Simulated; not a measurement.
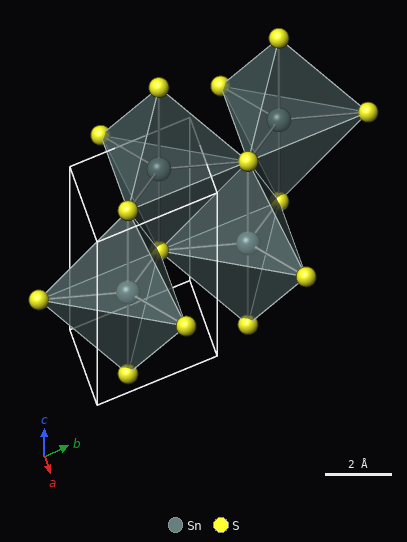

Fig. 1: The structure as given in the input (polyhedral view of the cell of the calculation, repeated 1 × 2 × 1, seen at an oblique angle; polyhedra are completed across the faces of the cell).

## Single-point calculation, with input and output: SnS

- system: SnS (4 atoms in the cell)
- method: DFT, PBE, all-electron LAPW, scalar-relativistic, no spin polarisation

It belongs to a series of runs on one base structure; here: wurtzite relaxed under pressure, LAPW.

The input
```yaml
crystal:
  lattice:
    - [4.7744320287, 0.0, 0.0]
    - [-2.3872160144, 4.1347794255, 0.0]
    - [0.0, 0.0, 5.6976633004]
  atoms:
    - { symbol: Sn, position: [0.3333333333, 0.6666666667, -0.0619377194] }
    - { symbol: Sn, position: [0.6666666667, 0.3333333333, 0.4380622806] }
    - { symbol: S, position: [0.3333333333, 0.6666666667, 0.4379377194] }
    - { symbol: S, position: [0.6666666667, 0.3333333333, 0.9379377194] }
kpoints:
  mp_grid: { grid: [9, 9, 5] }
scf:
  occupations: { method: fermi_dirac, width: 0.1 }
hamiltonian:
  xc: pbe
  pseudopotentials: { kind: all_electron, lapw: { basis_error: 0.0005 } }
output:
  forces: true
  stress: true
  eigenvalues: true
  populations: true
```

Machine: 1 thread of Intel Xeon (Granite Rapids), 64 GiB of memory available, shared host.

Launched with:
```bash
dft run input.yaml --threads 1 --pin off --max-ram 3584MiB --backend cpu --events-out ev --progress --plain --runs-dir out
```

The program's output
```
Sn: projections on atomic orbitals take those of the free atom 1s2 2s2 2p6 3s2 3p6 3d10 4s2 4p6 4d10 5s2 5p2, of charge +0.00 (hamiltonian.pseudopotentials.projection_atoms)
S: projections on atomic orbitals take those of the free atom 1s2 2s2 2p6 3s2 3p4, of charge +0.00 (hamiltonian.pseudopotentials.projection_atoms)
LAPW: plane waves up to 7.571 Å⁻¹, error target 5.0e-4 eV per atom; small_component_spin mean_spin; S in spheres of 1.217 Å, 14 of its electrons in bands, Dirac shells []; Sn in spheres of 1.539 Å, 22 of its electrons in bands, Dirac shells [] (how accurate: hamiltonian.pseudopotentials.lapw.basis_error, Limitations)
Engine: dft, x86_64-unknown-linux-gnu
Pseudopotentials: kind: all_electron
Pseudopotential: Sn, LAPW, valence charge 22, lapw/all_electron/scalar/gaussian/Sn, Koelling and Harmon's equation, gaussian nucleus
Pseudopotential: S, LAPW, valence charge 14, lapw/all_electron/scalar/gaussian/S, Koelling and Harmon's equation, gaussian nucleus
Functional definition: PBE
  parameter kappa = 0.804
  parameter beta = 0.06672455060314922
  exchange = pbe_x(kappa = kappa, mu = beta*pi^2/3)
  correlation = pbe_c(beta = beta)
Crystal: 4 atoms, lattice volume = 112.479 Å³
Basis set: ecut = 218.39657477086962 eV, 805 PW (Γ), exchange–correlation at level 2
Bands: 44, of which v1, the nominal top of the filled ones, is band 36 counted from 1 (35 counted from 0)
Symmetry: 12 space group operations
Space group: P63mc (ITA 186), of the structure as read, at distance tolerance 4.8e-5 Å
k-points: 36 of 405 (time reversal used)
Non-local potential: Sn, projectors of the file, none
Non-local potential: S, projectors of the file, none
Initial density: superposition of atomic densities (chi_scale 0.1, normalization cell, long waves kept (reshape's long-wave potential 0.00 eV rms))
Initial wavefunctions: plane waves of lowest kinetic energy (no species holds an atomic orbital)
Functional: x = pbe(κ = 0.804, μ = 0.2195149727645171), c = pbe(β = 0.06672455060314922)
iter 1 solved again at ethr=3.40e-3 eV; its pass at ethr=1.00e-1 eV (dr2=2.45e0 eV) is discarded
SCF iter   1: F=—  HF=-357906.146762 eV  |F-HF|=—  |Δ(HF+E_count)|=         —  Δρ=3.07e-2  dr2=2.45e0  ethr=3.40e-3  ⟨swp⟩=2.0  Hψ=10429  notcnv=0
preconditioner: auto → Resta (q_TF=auto, 2.533 Å⁻¹)  ε∞=2.6  [insulator: Δε(μ)=1.319 eV  Ē_g=17.306 eV  σ=0.100 eV  W_gap=1.00  n_scr=22 (ndim 8)  ℏωp=22.1 eV  f_vac=0.143  D(μ)=0.01/eV (n_scr^D=0)  ε∞_Penn≈2.6]
iter 2 solved again at ethr=2.47e-4 eV; its pass at ethr=3.40e-3 eV (dr2=1.78e-1 eV) is discarded
SCF iter   2: F=—  HF=-357905.353891 eV  |F-HF|=—  |Δ(HF+E_count)|=   7.93e-1  Δρ=8.88e-3  dr2=1.77e-1  ethr=2.47e-4  ⟨swp⟩=2.0  Hψ=8272  notcnv=0
SCF iter   3: F=—  HF=-357905.343847 eV  |F-HF|=—  |Δ(HF+E_count)|=         —  Δρ=5.46e-3  dr2=7.44e-2  ethr=2.46e-4  ⟨swp⟩=2.0  Hψ=4744  notcnv=0
the basis was enlarged: its passes take 192.7 KiB over the memory plan, 1 of 1 planned eigensolver slots
SCF iter   4: F=—  HF=-357905.349083 eV  |F-HF|=—  |Δ(HF+E_count)|=   5.24e-3  Δρ=1.05e-3  dr2=2.22e-3  ethr=1.03e-4  ⟨swp⟩=2.0  Hψ=4817  notcnv=0
SCF iter   5: F=—  HF=-357905.348489 eV  |F-HF|=—  |Δ(HF+E_count)|=   5.93e-4  Δρ=4.54e-4  dr2=4.34e-4  ethr=3.09e-6  ⟨swp⟩=3.0  Hψ=4815  notcnv=0
SCF iter   6: F=—  HF=-357905.349119 eV  |F-HF|=—  |Δ(HF+E_count)|=   6.29e-4  Δρ=1.76e-4  dr2=8.42e-5  ethr=6.02e-7  ⟨swp⟩=3.0  Hψ=4993  notcnv=0
SCF iter   7: F=—  HF=-357905.349354 eV  |F-HF|=—  |Δ(HF+E_count)|=   2.36e-4  Δρ=3.77e-5  dr2=2.68e-6  ethr=1.17e-7  ⟨swp⟩=3.2  Hψ=5137  notcnv=0
SCF iter   8: F=-357905.349365 eV  HF=-357905.349365 eV  |F-HF|=4.15e-7  |Δ(HF+E_count)|=   1.06e-5  Δρ=8.32e-6  dr2=9.89e-8  ethr=3.73e-9  ⟨swp⟩=3.5  Hψ=5151  notcnv=0
SCF 1 converged in 8 iterations: F = -357905.349365 eV  dr2 = 9.89e-8
SCF converged after 8 iterations
Free energy (F): -357905.349365 eV
Harris-Foulkes:  -357905.349365 eV  (|F-HF|=4.15e-7)
Internal energy: -357905.347049 eV  (E = F + TS)
E sigma→0 (E₀):  -357905.348207 eV
Entropy (-TS):   -0.002317 eV (-0.579 meV/atom)
Fermi energy:    9.288054 eV
--- Per-component energies (eV) ---
  E_band       = -4088.230536
  E_kinetic    = 375397.757626
  E_xc         = -10390.780700
  E_electrostatic = -722912.323975  (all electrons and nuclei)
  E_smearing   = -0.002317  (= −TS)
  E_closure    = 0.000000  (closes the sum)
  E_atoms      = -357888.385574  (free atoms, spherical and without spin; not in F)
  Σ components = -357905.349365   (vs F -357905.349365, Δ=0.00e0)
  Basis errors (estimates in eV, not in F): energy 2.1e-4 per atom: plane waves 1.9e-4 (1.1e-4 summed), levels above the bands 9.2e-26, relativity 5.1e-8, radial functions 2.0e-5, core shells 2.1e-9; eigenvalues (radial functions only) 6.2e-7; not estimated: angular momenta, meshes, grids; target (lapw.basis_error) 5.0e-4; muffin-tin radii S 1.217 Å, Sn 1.539 Å
--- Forces (eV/Å), atoms counted from 1 ---
  atom   1  Sn     0.00000000    -0.00000000    -0.00030558
  atom   2  Sn    -0.00000000     0.00000000    -0.00030558
  atom   3  S      0.00000000     0.00000000     0.00030536
  atom   4  S     -0.00000000    -0.00000000     0.00030536
  max |Σ_I F_I| component: 4.49e-7 eV/Å
--- Stress (GPa, compression-positive) ---
        4.501653      -0.000000      -0.000000
       -0.000000       4.501653      -0.000000
       -0.000000      -0.000000       4.493958
  P = ⅓ Tr σ = 4.4991 GPa (44.991 kbar)
--- Band table (eV; the first three rows and the last of 36) ---
  k-point 0: bands = ["-196.9794", "-196.9794", "-141.7585", "-141.7585", "-141.7584", "-141.7584", "-141.7519", "-141.7519", "-120.7987", "-120.7987", "-76.5921", "-76.5921", "-76.5920", "-76.5920", "-76.5779", "-76.5778", "-12.8579", "-12.8379", "-12.8379", "-12.8372", "-12.8372", "-12.8275", "-12.8275", "-12.8117", "-12.7983", "-12.7983", "-5.2139", "-3.7128", "2.9984", "3.1293", "4.2578", "4.6505", "4.6505", "6.0147", "6.0147", "6.0764", "10.0592", "10.0592", "11.6911", "11.6911", "13.7394", "14.1431", "14.4943", "14.4943"]
  k-point 1: bands = ["-196.9794", "-196.9794", "-141.7585", "-141.7585", "-141.7584", "-141.7584", "-141.7519", "-141.7519", "-120.7987", "-120.7987", "-76.5921", "-76.5921", "-76.5920", "-76.5920", "-76.5779", "-76.5778", "-12.8518", "-12.8409", "-12.8409", "-12.8394", "-12.8394", "-12.8212", "-12.8212", "-12.8144", "-12.7996", "-12.7996", "-5.1026", "-3.8976", "2.3240", "3.5608", "4.4755", "4.7706", "4.7706", "5.8813", "5.8813", "7.0250", "10.0424", "10.0424", "11.3424", "11.3424", "12.4290", "13.6386", "13.9405", "15.0758"]
  k-point 2: bands = ["-196.9794", "-196.9794", "-141.7585", "-141.7585", "-141.7585", "-141.7585", "-141.7519", "-141.7519", "-120.7987", "-120.7987", "-76.5920", "-76.5920", "-76.5920", "-76.5920", "-76.5779", "-76.5778", "-12.8434", "-12.8434", "-12.8422", "-12.8422", "-12.8376", "-12.8232", "-12.8117", "-12.8117", "-12.8040", "-12.8040", "-4.7854", "-4.3309", "2.2492", "2.7117", "5.0978", "5.0978", "5.5258", "5.5258", "6.3738", "7.9150", "10.2027", "10.2027", "10.6912", "10.6912", "10.7266", "11.8781", "14.5465", "15.5949"]
  k-point 35: bands = ["-196.9794", "-196.9794", "-141.7584", "-141.7584", "-141.7584", "-141.7584", "-141.7519", "-141.7519", "-120.7987", "-120.7987", "-76.5920", "-76.5920", "-76.5920", "-76.5920", "-76.5778", "-76.5778", "-12.8438", "-12.8438", "-12.8348", "-12.8327", "-12.8266", "-12.8266", "-12.8180", "-12.8090", "-12.8090", "-12.8068", "-4.1424", "-4.1424", "0.7208", "0.7208", "3.8555", "4.4347", "6.3039", "6.3039", "8.9283", "8.9283", "10.1986", "10.1986", "11.2768", "11.2768", "12.3904", "12.4122", "14.9946", "15.1704"]
--- Löwdin populations: 4 sites ---
  site symbol       q [e]
     0     Sn     49.5782
     1     Sn     49.5782
     2      S     16.3538
     3      S     16.3538
  spilling = 0.001030 (of n_electrons = 132.000000)
```

File populations.tsv
```
# site	symbol	l	j	q
# orbitals = lowdin
# n_electrons = 132.000000
# spilling = 0.001030
# projection_atom_Sn: 1s2 2s2 2p6 3s2 3p6 3d10 4s2 4p6 4d10 5s2 5p2
# projection_atom_S: 1s2 2s2 2p6 3s2 3p4
0	Sn	0_1S	-	2.000000
0	Sn	0_2S	-	1.999991
0	Sn	0_3S	-	1.999867
0	Sn	0_4S	-	1.998115
0	Sn	0_5S	-	1.868932
0	Sn	1_2P	-	6.000000
0	Sn	1_3P	-	5.999988
0	Sn	1_4P	-	5.998437
0	Sn	1_5P	-	1.715211
0	Sn	2_3D	-	10.000000
0	Sn	2_4D	-	9.997657
1	Sn	0_1S	-	2.000000
1	Sn	0_2S	-	1.999991
1	Sn	0_3S	-	1.999867
1	Sn	0_4S	-	1.998115
1	Sn	0_5S	-	1.868932
1	Sn	1_2P	-	6.000000
1	Sn	1_3P	-	5.999988
1	Sn	1_4P	-	5.998437
1	Sn	1_5P	-	1.715211
1	Sn	2_3D	-	10.000000
1	Sn	2_4D	-	9.997657
2	S	0_1S	-	1.999943
2	S	0_2S	-	1.995966
2	S	0_3S	-	1.796465
2	S	1_2P	-	5.999434
2	S	1_3P	-	4.562036
3	S	0_1S	-	1.999943
3	S	0_2S	-	1.995966
3	S	0_3S	-	1.796465
3	S	1_2P	-	5.999434
3	S	1_3P	-	4.562036
```

Results in brief

| quantity | value |
| --- | --- |
| outcome | converged |
| space group (tolerance 0.01 Å) | P6₃/mmc (194) |
| electrons in bands (core shells apart) | 72 |
| free energy | −357905.3494 eV |
| Fermi energy | 9.288 eV |
| pressure | 4.50 GPa |
| largest force (length of the vector) | under 0.001 eV/Å |
| wall time | 28 s |
| peak memory | 0.48 GiB |
